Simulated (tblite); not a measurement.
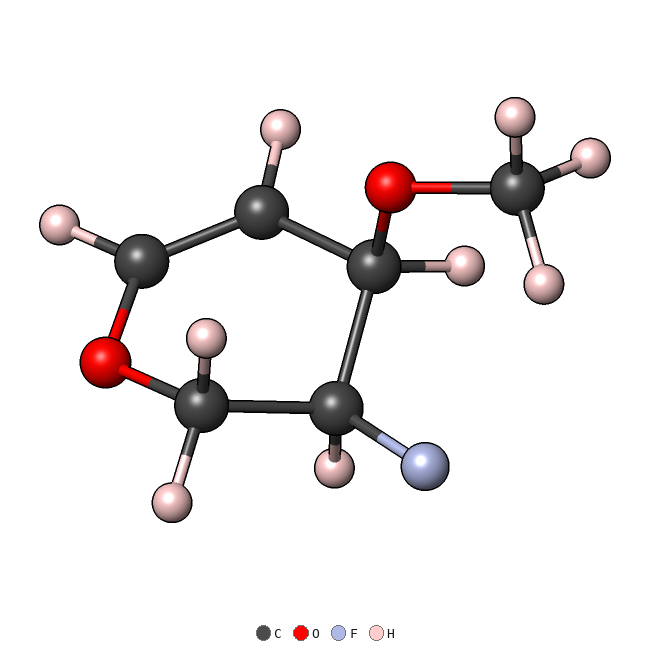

Source: calculation with tblite.

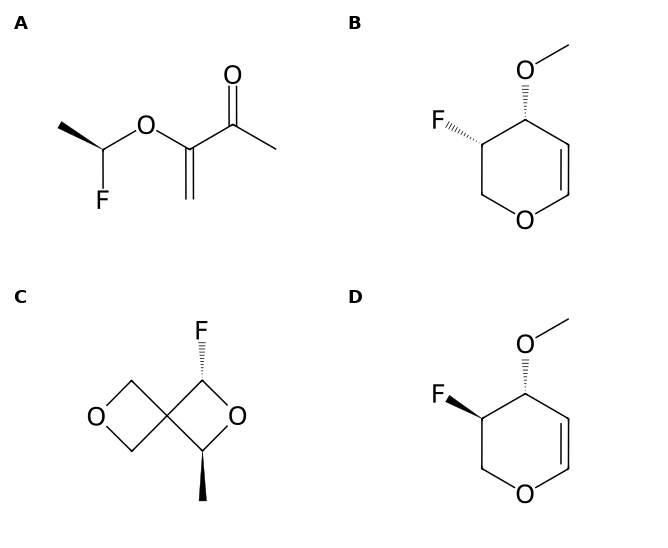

Which structural formula matches the 3D model?

B, `CO[C@@H]1C=COC[C@@H]1F`.

Time and hardware: 4 timed runs behind this (inputs of 18 atoms) needed 1.8 to 4.5 s of wall time each, on one thread of Intel Xeon at 2.5 GHz. The hosts were shared, so the times are rough.
